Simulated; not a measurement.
## λ, α²F and ρ(T) of BaAlPd in the AlB2 type

Aim: how strongly do electrons couple to phonons in BaAlPd in the AlB2 type, and what resistivity does that give?

Main program and level: unnamed code; DFT PBE, scalar-relativistic, plane waves, PAW; PAW set soft_1.

The structure was built from a prototype and need not be the compound's stable phase.

## Step 1: Starting point

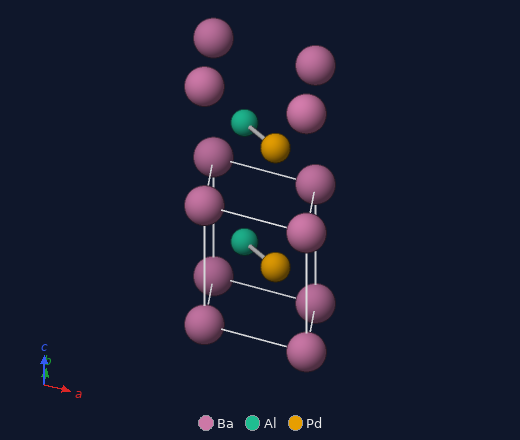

Start, viewed from a free direction; barium pink, aluminium teal, palladium orange. 1×1×2 cells are drawn. Some periodic images of atoms are drawn too.

Coordinates:

```cif
data_structure
_symmetry_space_group_name_H-M 'P 1'
_symmetry_Int_Tables_number 1
_cell_length_a 4.7028
_cell_length_b 4.7028
_cell_length_c 4.9379
_cell_angle_alpha 90.000
_cell_angle_beta 90.000
_cell_angle_gamma 120.000
_cell_volume 94.58
loop_
_atom_site_label
_atom_site_type_symbol
_atom_site_fract_x
_atom_site_fract_y
_atom_site_fract_z
_atom_site_occupancy
Ba1 Ba 0.00000 0.00000 0.00000 1
Al2 Al 0.33333 0.66667 0.50000 1
Pd3 Pd 0.66667 0.33333 0.50000 1
```

## Step 2: Relaxation

Lattice constant and positions set the bands and the force constants, so the cell is relaxed first.

File input.yaml:

```yaml
crystal:
  lattice:
    - [4.70278, 0.0, 0.0]
    - [-2.35139, 4.07272, 0.0]
    - [0.0, 0.0, 4.93792]
  atoms:
    - { symbol: Ba, position: [0.0, 0.0, 0.0] }
    - { symbol: Al, position: [0.33333333, 0.66666667, 0.5] }
    - { symbol: Pd, position: [0.66666667, 0.33333333, 0.5] }
kpoints:
  mp_grid: { grid: [9, 9, 6] }
hamiltonian:
  xc: pbe
  pseudopotentials: { kind: paw, paw: { folder: soft_1 } }
scf:
  occupations: { method: gaussian, width: 0.1 }
output:
  forces: true
  stress: true
  eigenvalues: true
relax:
  adjacent_minimum: "off"
  f_tol: 0.005
  max_steps: 80
  cell: { stress_tol: 0.05 }
```

Command:

```console
$ dft run input.yaml --threads 4 --pin off --max-ram 12288MiB --backend cpu --events-out ev --progress --plain --runs-dir out
```

Numbers of over 12 decimals in the logs are rounded to 6 here.

Log:

```text
Engine: dft, x86_64-unknown-linux-gnu
Pseudopotentials: kind: paw
Pseudopotential: Ba, paw, valence charge 10, recommended cutoff 420 eV (normal), soft_1/Ba.paw
Pseudopotential: Al, paw, valence charge 3, recommended cutoff 420 eV (normal), soft_1/Al.paw
Pseudopotential: Pd, paw, valence charge 18, recommended cutoff 420 eV (normal), soft_1/Pd.paw
Functional definition: PBE
  parameter kappa = 0.804
  parameter beta = 0.066725
  exchange = pbe_x(kappa = kappa, mu = beta*pi^2/3)
  correlation = pbe_c(beta = beta)
Crystal: 3 atoms, lattice volume = 94.577 Å³
Basis set: ecut = 420 eV, 1847 PW (Γ), exchange–correlation on 64×64×72 points (8 copies of the dense FFT grid, shifted against one another)
Bands: 20, of which v1, the nominal top of the filled ones, is band 16 counted from 1 (15 counted from 0)
Symmetry: 12 space group operations
Space group: P-6m2 (ITA 187), of the structure as read, at distance tolerance 4.6e-5 Å
k-points: 48 of 486 (time reversal used)
Non-local potential: Ba, projectors of the file, l = 0: 3, l = 1: 2, l = 2: 2, l = 3: 2
Non-local potential: Al, projectors of the file, l = 0: 2, l = 1: 2, l = 2: 1
Non-local potential: Pd, projectors of the file, l = 0: 2, l = 1: 2, l = 2: 2, l = 3: 1
PAW form: soft (Blöchl's): semilocal exchange-correlation on the pseudo side does not see the compensation charge
PAW one-centre angular grid: Ba, 194 points (default); XC on 64 Gauss nodes
PAW one-centre angular grid: Al, 110 points (default); XC on 64 Gauss nodes
PAW one-centre angular grid: Pd, 590 points (default); XC on 64 Gauss nodes
Initial density: superposition of atomic densities (chi_scale 0.1, normalization cell, long waves kept (reshape's long-wave potential 0.00 eV rms))
Initial wavefunctions: pseudopotential atomic-orbital guess
Functional: x = pbe(κ = 0.804, μ = 0.219515), c = pbe(β = 0.066725)
SCF iter   1: F=—  HF=-13482.720766 eV  |F-HF|=—  |Δ(HF+E_count)|=         —  Δρ=3.82e-1  dr2=2.95e2  ethr=3.10e-3  ⟨swp⟩=9.2  Hψ=6519  notcnv=0
preconditioner: auto → Kerker (q_TF=auto, 2.265 Å⁻¹)  [metal: Δε(μ)=0.014 eV  Ē_g=7.681 eV  σ=0.100 eV  W_gap=0.08  n_scr=20 (ndim 8)  ℏωp=17.5 eV  f_vac=0.000  D(μ)=6.05/eV (n_scr^D=70)]
SCF iter   2: F=—  HF=-13461.842183 eV  |F-HF|=—  |Δ(HF+E_count)|=    2.09e1  Δρ=4.13e-2  dr2=3.21e0  ethr=3.10e-3  ⟨swp⟩=5.1  Hψ=3120  notcnv=0
SCF iter   3: F=—  HF=-13461.565613 eV  |F-HF|=—  |Δ(HF+E_count)|=   2.77e-1  Δρ=1.90e-2  dr2=7.34e-1  ethr=3.10e-3  ⟨swp⟩=2.4  Hψ=1618  notcnv=0  defer=5
SCF iter   4: F=—  HF=-13461.473591 eV  |F-HF|=—  |Δ(HF+E_count)|=   9.20e-2  Δρ=3.00e-3  dr2=2.61e-2  ethr=2.37e-3  ⟨swp⟩=3.2  Hψ=1528  notcnv=0  defer=7
SCF iter   5: F=—  HF=-13461.469429 eV  |F-HF|=—  |Δ(HF+E_count)|=   4.16e-3  Δρ=1.13e-3  dr2=4.48e-3  ethr=8.41e-5  ⟨swp⟩=2.0  Hψ=1504  notcnv=0  defer=11
SCF iter   6: F=—  HF=-13461.468306 eV  |F-HF|=—  |Δ(HF+E_count)|=   1.12e-3  Δρ=4.94e-4  dr2=4.54e-4  ethr=1.44e-5  ⟨swp⟩=2.1  Hψ=1351  notcnv=0  defer=11
SCF iter   7: F=—  HF=-13461.468258 eV  |F-HF|=—  |Δ(HF+E_count)|=   4.73e-5  Δρ=9.24e-5  dr2=1.70e-5  ethr=1.46e-6  ⟨swp⟩=2.3  Hψ=1363  notcnv=0  defer=11
SCF iter   8: F=—  HF=-13461.468274 eV  |F-HF|=—  |Δ(HF+E_count)|=   1.61e-5  Δρ=2.91e-5  dr2=1.39e-6  ethr=5.48e-8  ⟨swp⟩=2.0  Hψ=1442  notcnv=0  defer=11
SCF iter   9: F=—  HF=-13461.468274 eV  |F-HF|=—  |Δ(HF+E_count)|=   9.23e-8  Δρ=8.29e-6  dr2=1.95e-7  ethr=4.47e-9  ⟨swp⟩=2.4  Hψ=1465  notcnv=0  defer=11
SCF iter  10: F=-13461.468274 eV  HF=-13461.468274 eV  |F-HF|=5.90e-9  |Δ(HF+E_count)|=   2.43e-8  Δρ=2.53e-6  dr2=1.34e-8  ethr=3.23e-10  ⟨swp⟩=9.1  Hψ=5355  notcnv=0
SCF 1 converged in 10 iterations: F = -13461.468274 eV  dr2 = 1.34e-8
  greatest PAW one-centre occupation: 0.999 electrons in one spin orbital (limit 2), on the Pd atom at site 2 (counted from 0), in its partial waves of l = 0
relax step   1: F+E_penalty+E_count = -13461.46827419 eV  Δ(F+E_penalty+E_count) = +0.000e0 eV  max|allowed force component| = 9.560e-17 eV/Å  Δτ_max = 0.0000 Å  P = -4.549 GPa  Ω = 94.577 Å³  (10 SCF iters, dr2 threshold 1.00e-7 eV, accepted)
Crystal: 3 atoms, lattice volume = 85.246 Å³
Basis set: ecut = 420 eV, 1667 PW (Γ), exchange–correlation on 64×64×72 points (8 copies of the dense FFT grid, shifted against one another)
Initial density: handed on by an earlier stage of this run
Initial wavefunctions: those handed on with the density
iter 1 solved again at ethr=3.03e-3 eV; its pass at ethr=3.10e-3 eV (dr2=9.40e-1 eV) is discarded
SCF iter   1: F=—  HF=-13461.822852 eV  |F-HF|=—  |Δ(HF+E_count)|=         —  Δρ=2.38e-2  dr2=9.41e-1  ethr=3.03e-3  ⟨swp⟩=1.0  Hψ=6460  notcnv=0
preconditioner: auto → Kerker (q_TF=auto, 2.305 Å⁻¹)  [metal: Δε(μ)=0.024 eV  Ē_g=7.797 eV  σ=0.100 eV  W_gap=0.14  n_scr=20 (ndim 8)  ℏωp=18.4 eV  f_vac=0.000  D(μ)=2.14/eV (n_scr^D=20)]
SCF iter   2: F=—  HF=-13461.712191 eV  |F-HF|=—  |Δ(HF+E_count)|=   1.11e-1  Δρ=8.83e-3  dr2=1.67e-1  ethr=3.03e-3  ⟨swp⟩=1.8  Hψ=1028  notcnv=0
SCF iter   3: F=—  HF=-13461.684822 eV  |F-HF|=—  |Δ(HF+E_count)|=   2.74e-2  Δρ=2.56e-3  dr2=1.69e-2  ethr=5.38e-4  ⟨swp⟩=1.1  Hψ=1348  notcnv=0  defer=2
SCF iter   4: F=—  HF=-13461.681912 eV  |F-HF|=—  |Δ(HF+E_count)|=   2.91e-3  Δρ=6.35e-4  dr2=4.04e-4  ethr=5.44e-5  ⟨swp⟩=2.0  Hψ=1263  notcnv=0  defer=5
SCF iter   5: F=—  HF=-13461.681864 eV  |F-HF|=—  |Δ(HF+E_count)|=   4.89e-5  Δρ=1.42e-4  dr2=2.56e-5  ethr=1.30e-6  ⟨swp⟩=2.2  Hψ=1398  notcnv=0  defer=5
SCF iter   6: F=—  HF=-13461.681856 eV  |F-HF|=—  |Δ(HF+E_count)|=   7.13e-6  Δρ=2.67e-5  dr2=7.00e-7  ethr=8.27e-8  ⟨swp⟩=2.0  Hψ=1451  notcnv=0  defer=5
SCF iter   7: F=-13461.681856 eV  HF=-13461.681856 eV  |F-HF|=2.56e-8  |Δ(HF+E_count)|=   1.50e-8  Δρ=5.81e-6  dr2=7.17e-8  ethr=9.68e-10  ⟨swp⟩=7.0  Hψ=4661  notcnv=0
SCF 2 converged in 7 iterations: F = -13461.681856 eV  dr2 = 7.17e-8
relax step   2: F+E_penalty+E_count = -13461.68185638 eV  Δ(F+E_penalty+E_count) = -2.136e-1 eV  max|allowed force component| = 2.159e-17 eV/Å  Δτ_max = 0.0000 Å  P = -0.660 GPa  Ω = 85.246 Å³  energy of the carried Pulay correction = +1.210e-3 eV  (7 SCF iters, dr2 threshold 3.00e-7 eV, accepted)
Crystal: 3 atoms, lattice volume = 83.616 Å³
Basis set: ecut = 420 eV, 1643 PW (Γ), exchange–correlation on 64×64×72 points (8 copies of the dense FFT grid, shifted against one another)
iter 1 solved again at ethr=1.08e-4 eV; its pass at ethr=3.10e-3 eV (dr2=3.36e-2 eV) is discarded
SCF iter   1: F=—  HF=-13461.699435 eV  |F-HF|=—  |Δ(HF+E_count)|=         —  Δρ=4.65e-3  dr2=3.39e-2  ethr=1.08e-4  ⟨swp⟩=1.0  Hψ=6142  notcnv=0
preconditioner: auto → Kerker (q_TF=auto, 2.312 Å⁻¹)  [metal: Δε(μ)=0.071 eV  Ē_g=8.018 eV  σ=0.100 eV  W_gap=0.34  n_scr=20 (ndim 8)  ℏωp=18.6 eV  f_vac=0.000  D(μ)=1.97/eV (n_scr^D=8)]
SCF iter   2: F=—  HF=-13461.694464 eV  |F-HF|=—  |Δ(HF+E_count)|=   4.97e-3  Δρ=2.37e-3  dr2=3.25e-3  ethr=1.08e-4  ⟨swp⟩=2.0  Hψ=1226  notcnv=0
SCF iter   3: F=—  HF=-13461.693958 eV  |F-HF|=—  |Δ(HF+E_count)|=   5.06e-4  Δρ=8.42e-4  dr2=7.96e-4  ethr=1.05e-5  ⟨swp⟩=2.1  Hψ=1250  notcnv=0
SCF iter   4: F=—  HF=-13461.693803 eV  |F-HF|=—  |Δ(HF+E_count)|=   1.56e-4  Δρ=1.71e-4  dr2=3.81e-5  ethr=2.57e-6  ⟨swp⟩=2.5  Hψ=1512  notcnv=0
SCF iter   5: F=—  HF=-13461.693792 eV  |F-HF|=—  |Δ(HF+E_count)|=   1.00e-5  Δρ=2.92e-5  dr2=1.16e-6  ethr=1.23e-7  ⟨swp⟩=2.8  Hψ=1622  notcnv=0
SCF iter   6: F=-13461.693793 eV  HF=-13461.693793 eV  |F-HF|=1.08e-9  |Δ(HF+E_count)|=   2.22e-7  Δρ=5.74e-6  dr2=4.48e-8  ethr=9.68e-10  ⟨swp⟩=6.1  Hψ=4573  notcnv=0
SCF 3 converged in 6 iterations: F = -13461.693793 eV  dr2 = 4.48e-8
relax step   3: F+E_penalty+E_count = -13461.69379272 eV  Δ(F+E_penalty+E_count) = -1.194e-2 eV  max|allowed force component| = 6.476e-17 eV/Å  Δτ_max = 0.0000 Å  P = +0.566 GPa  Ω = 83.616 Å³  energy of the carried Pulay correction = +1.436e-3 eV  (6 SCF iters, dr2 threshold 3.00e-7 eV, accepted)
[...]
relax step   4: F+E_penalty+E_count = -13461.69591941 eV  Δ(F+E_penalty+E_count) = -2.127e-3 eV  max|allowed force component| = 5.860e-17 eV/Å  Δτ_max = 0.0000 Å  P = +0.151 GPa  Ω = 84.446 Å³  energy of the carried Pulay correction = +1.321e-3 eV  (6 SCF iters, dr2 threshold 3.00e-7 eV, accepted)
[...]
relax step   5: F+E_penalty+E_count = -13461.69621760 eV  Δ(F+E_penalty+E_count) = -2.982e-4 eV  max|allowed force component| = 1.141e-16 eV/Å  Δτ_max = 0.0000 Å  P = +0.003 GPa  Ω = 84.809 Å³  energy of the carried Pulay correction = +1.272e-3 eV  (6 SCF iters, dr2 threshold 1.64e-7 eV, accepted)
Basis set: ecut = 420 eV, 1667 PW (Γ), exchange–correlation on 60×60×72 points (8 copies of the dense FFT grid, shifted against one another)
Initial wavefunctions: pseudopotential atomic-orbital guess (no wavefunctions were taken with the density)
iter 1 solved again at ethr=1.45e-6 eV; its pass at ethr=3.10e-3 eV (dr2=4.51e-4 eV) is discarded
SCF iter   1: F=—  HF=-13461.694946 eV  |F-HF|=—  |Δ(HF+E_count)|=         —  Δρ=1.52e-4  dr2=3.11e-6  ethr=1.45e-6  ⟨swp⟩=2.8  Hψ=7455  notcnv=0
preconditioner: auto → Kerker (q_TF=auto, 2.307 Å⁻¹)  [metal: Δε(μ)=0.044 eV  Ē_g=8.035 eV  σ=0.100 eV  W_gap=0.24  n_scr=20 (ndim 8)  ℏωp=18.5 eV  f_vac=0.000  D(μ)=2.01/eV (n_scr^D=20)]
SCF iter   2: F=—  HF=-13461.694960 eV  |F-HF|=—  |Δ(HF+E_count)|=   1.34e-5  Δρ=7.59e-5  dr2=1.07e-6  ethr=1.00e-8  ⟨swp⟩=2.0  Hψ=1686  notcnv=0
SCF iter   3: F=—  HF=-13461.694964 eV  |F-HF|=—  |Δ(HF+E_count)|=   3.81e-6  Δρ=2.88e-5  dr2=2.71e-7  ethr=3.45e-9  ⟨swp⟩=2.0  Hψ=1297  notcnv=0
SCF iter   4: F=—  HF=-13461.694964 eV  |F-HF|=—  |Δ(HF+E_count)|=   3.77e-7  Δρ=4.02e-6  dr2=6.28e-9  ethr=8.75e-10  ⟨swp⟩=2.5  Hψ=1712  notcnv=0
SCF iter   5: F=—  HF=-13461.694964 eV  |F-HF|=—  |Δ(HF+E_count)|=   8.19e-9  Δρ=5.00e-7  dr2=4.64e-10  ethr=2.03e-11  ⟨swp⟩=2.0  Hψ=1325  notcnv=0
SCF iter   6: F=—  HF=-13461.694964 eV  |F-HF|=—  |Δ(HF+E_count)|=  4.91e-11  Δρ=1.73e-7  dr2=7.03e-11  ethr=1.50e-12  ⟨swp⟩=1.9  Hψ=1378  notcnv=0
SCF iter   7: F=-13461.694964 eV  HF=-13461.694964 eV  |F-HF|=5.46e-12  |Δ(HF+E_count)|=  1.82e-12  Δρ=4.73e-8  dr2=3.35e-12  ethr=1.00e-12  ⟨swp⟩=5.4  Hψ=3965  notcnv=0
SCF 6 converged in 7 iterations: F = -13461.694964 eV  dr2 = 3.35e-12
relax step   6: F+E_penalty+E_count = -13461.69496408 eV  Δ(F+E_penalty+E_count) = +1.254e-3 eV  max|allowed force component| = 1.141e-16 eV/Å  Δτ_max = 0.0000 Å  P = +0.002 GPa  Ω = 84.809 Å³  stress off target by 2.40e-2 GPa  SCF on the basis re-selected at this cell (its energy is not comparable with the rows above)  (7 SCF iters)
basis re-selected at this cell: Δ(F+E_penalty+E_count) = +1.254e-3 eV, ΔP = -0.001 GPa vs the last step (what re-selecting the basis moved, of the pressure what is left beyond the Pulay correction that the steps carried, after the strain that the cell walked since its last selection, with what the two solves' SCF thresholds leave and, on support functions, any second-order correction that the steps lacked; it is no measure of the basis error at this ecutwfc). The dense FFT grid was sized anew with the basis: this SCF ran on 30×30×36 points, the steps before it on 32×32×36, so part of this shift can come from that change (see relax.cell in the input reference). [rest of the remark cut]
SCF converged after 7 iterations
Free energy (F): -13461.694964 eV
Harris-Foulkes:  -13461.694964 eV  (|F-HF|=5.46e-12)
Internal energy: -13461.684921 eV  (E = F + TS)
E sigma→0 (E₀):  -13461.689943 eV
Entropy (-TS):   -0.010043 eV (-3.348 meV/atom)
Fermi energy:    9.224518 eV
--- Per-component energies (eV) ---
  E_band       = -364.394491
  E_kinetic    = 630.977782
  E_local      = -3640.303468  (includes V_loc(G=0)·N_el)
  E_nonlocal   = 473.046533
  E_hartree    = 1488.327563
  E_xc         = -373.337175
  E_vxc        = -330.927067  (∫ρ·V_xc dr)
  E_paw        = -9476.288705  (= ΣΔE_a)
  E_vpaw       = -473.843592  (= ΣTr[D̂ρ^β])
  E_aug_tail   = 0.000226  (compensation charges beyond the density's cutoff)
  E_ewald      = -2564.107676
  E_smearing   = -0.010043  (= −TS)
  E_closure    = 0.000000  (closes the sum)
  Σ components = -13461.694964   (vs F -13461.694964, Δ=0.00e0)
--- Forces (eV/Å), atoms counted from 1 ---
  atom   1  Ba     0.00000000     0.00000000     0.00000000
  atom   2  Al    -0.00000000    -0.00000000    -0.00000000
  atom   3  Pd     0.00000000    -0.00000000    -0.00000000
  max |Σ_I F_I| component: 2.45e-16 eV/Å
--- Stress (GPa, compression-positive) ---
       -0.008751       0.000000      -0.000000
       -0.000000      -0.008751       0.000000
       -0.000000       0.000000       0.024030
  P = ⅓ Tr σ = 0.0022 GPa (0.022 kbar)
--- Band table (eV; the first three rows and the last of 48) ---
  k-point 0: bands = [... 12 lower, 6.4775, 6.4775, 9.6519, 9.9952, 10.7412, 10.7412, 13.1089, 13.2008]
  k-point 1: bands = [... 12 lower, 6.4699, 6.4699, 8.6835, 10.7563, 10.8907, 10.8907, 12.9309, 12.9309]
  k-point 2: bands = [... 12 lower, 6.4478, 6.4478, 7.5640, 11.3345, 11.3345, 11.5901, 12.5801, 12.5801]
  k-point 47: bands = [... 12 lower, 6.2827, 6.8183, 7.2438, 8.8477, 9.4141, 10.1874, 13.7294, 13.8955]
--- Relaxed structure (5 steps of the walk, 5 accepted, 1 SCFs on fresh bases) ---
  F+E_penalty+E_count = -13461.69496408 eV   max|allowed force component| = 1.141e-16 eV/Å   (the final SCF, on the basis selected at the relaxed cell)
  cell:  # Å, volume = 84.8089 Å³
    - [4.401853, 0, 0.0]
    - [-2.200926, 3.812116, 0.0]
    - [0.0, 0.0, 5.054051]
  atoms:
    - { symbol: Ba, position: [0, 0, 0.0] }
    - { symbol: Al, position: [0.333333, 0.666667, 0.5] }
    - { symbol: Pd, position: [0.666667, 0.333333, 0.5] }
```

Elapsed: 19 s, on 4 threads of Intel Xeon Platinum 8488C (Sapphire Rapids), shared host; peak memory 0.65 GiB.

Step by step:

```tsv
step	energy less that of the first step (eV)	largest force component (eV/Å)	pressure (GPa)	volume (Å³)
1	0.0000	0.0000	-4.55	94.58
2	-0.2136	0.0000	-0.66	85.25
3	-0.2255	0.0000	0.57	83.62
4	-0.2276	0.0000	0.15	84.45
5	-0.2279	0.0000	0.00	84.81
6*	-0.2267	0.0000	0.00	84.81
```

Relaxation steps marked * repeat the geometry before them on a plane-wave basis chosen anew for their cell, so energy and pressure can jump there.

Forces are held to the 12 operations that the run works with; a distortion that breaks them can't arise in this run.

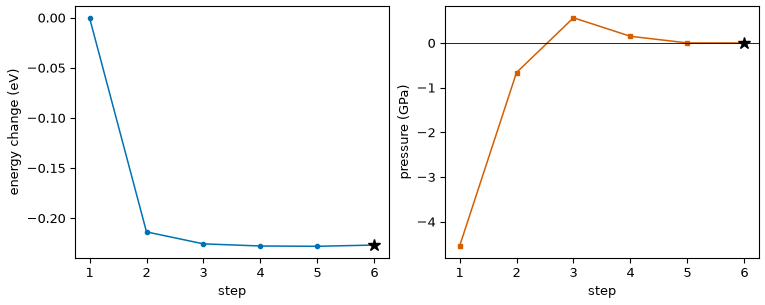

Energy and pressure along the relaxation. Stars mark steps on a basis chosen anew.

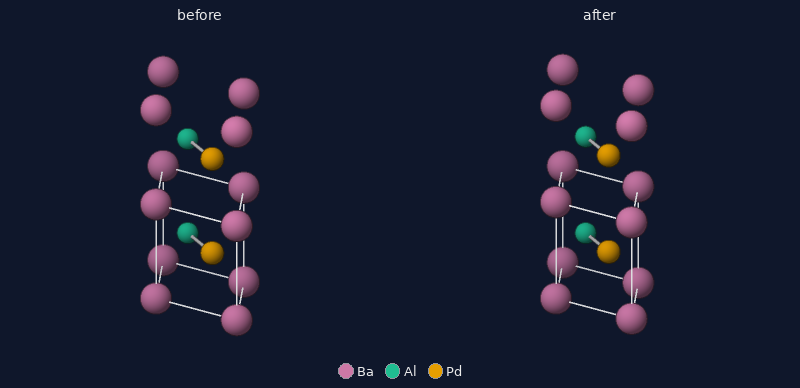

The structure before and after the relaxation, drawn at the same scale.

```tsv
conventional cell, symmetrised	before	after	change
a (Å)	4.703	4.402	-6.4 %
b (Å)	4.703	4.402	-6.4 %
c (Å)	4.938	5.054	+2.4 %
volume (Å³/atom)	31.53	28.27	-10.3 %
```

The relaxed structure:

```cif
data_structure
_symmetry_space_group_name_H-M 'P 1'
_symmetry_Int_Tables_number 1
_cell_length_a 4.4019
_cell_length_b 4.4019
_cell_length_c 5.0541
_cell_angle_alpha 90.000
_cell_angle_beta 90.000
_cell_angle_gamma 120.000
_cell_volume 84.81
loop_
_atom_site_label
_atom_site_type_symbol
_atom_site_fract_x
_atom_site_fract_y
_atom_site_fract_z
_atom_site_occupancy
Ba1 Ba 0.00000 0.00000 0.00000 1
Al2 Al 0.33333 0.66667 0.50000 1
Pd3 Pd 0.66667 0.33333 0.50000 1
```

Numbers from this step:

```
pressure          : 0.002176 GPa
volume per atom   : 28.27 Å³/atom
metallic on mesh  : yes
gap on the k-mesh : 0 eV
```

The largest force is now zero by symmetry and the largest stress component 0.024 GPa.

## Step 3: Relaxing cell and atoms

The cell moved far, so the relaxation is started again from the new cell to confirm it.

input.yaml, the sections that differ from step 2:

```yaml
crystal:
  lattice:
    - [4.4018527542, 0.0, 0.0]
    - [-2.2009263771, 3.8121163089, 0.0]
    - [0.0, 0.0, 5.0540508927]
  atoms:
    - { symbol: Ba, position: [0.0, 0.0, 0.0] }
    - { symbol: Al, position: [0.3333333333, 0.6666666667, 0.5] }
    - { symbol: Pd, position: [0.6666666667, 0.3333333333, 0.5] }
# kpoints, hamiltonian, scf, output, relax: as in step 2
```

Log:

```text
[the first part of the log is left out]
  E_vxc        = -330.927069  (∫ρ·V_xc dr)
  E_paw        = -9476.288689  (= ΣΔE_a)
  E_vpaw       = -473.843587  (= ΣTr[D̂ρ^β])
  E_aug_tail   = 0.000226  (compensation charges beyond the density's cutoff)
  E_ewald      = -2564.107676
  E_smearing   = -0.010043  (= −TS)
  E_closure    = 0.000000  (closes the sum)
  Σ components = -13461.694964   (vs F -13461.694964, Δ=0.00e0)
[...]
--- Stress (GPa, compression-positive) ---
       -0.008748       0.000000       0.000000
        0.000000      -0.008748      -0.000000
        0.000000       0.000000       0.024030
  P = ⅓ Tr σ = 0.0022 GPa (0.022 kbar)
--- Band table (eV; the first three rows and the last of 48) ---
[...]
--- Relaxed structure (1 steps of the walk, 1 accepted, 1 SCFs on fresh bases) ---
[...]
cell:  # Å, volume = 84.8089 Å³
    - [4.401853, 0.0, 0.0]
    - [-2.200926, 3.812116, 0.0]
    - [0.0, 0.0, 5.0540508927]
  atoms:
    - { symbol: Ba, position: [0.0, 0.0, 0.0] }
    - { symbol: Al, position: [0.333333, 0.666667, 0.500000] }
    - { symbol: Pd, position: [0.666667, 0.333333, 0.500000] }
```

The job ended after 3.8 s (4 threads; peak memory 0.62 GiB; 14 s of CPU time).

Little changed from the start: no atom moved by 0.005 Å and no cell edge by 0.1 %.

This step gave:

```
pressure : 0.002178 GPa
```

The largest force is now zero by symmetry and the largest stress component 0.024 GPa.

(Continued in part 2 of 4.)

[Logs are printed without paths, hosts, clocks, repeated set-up lines and the standing remarks that a program may print on its own settings, such as how far it seeks lower states.]

[Hosts, paths, dates, database ids (printed as entryN), source tags and the programs' standing remarks are cut or masked in the printed files.]
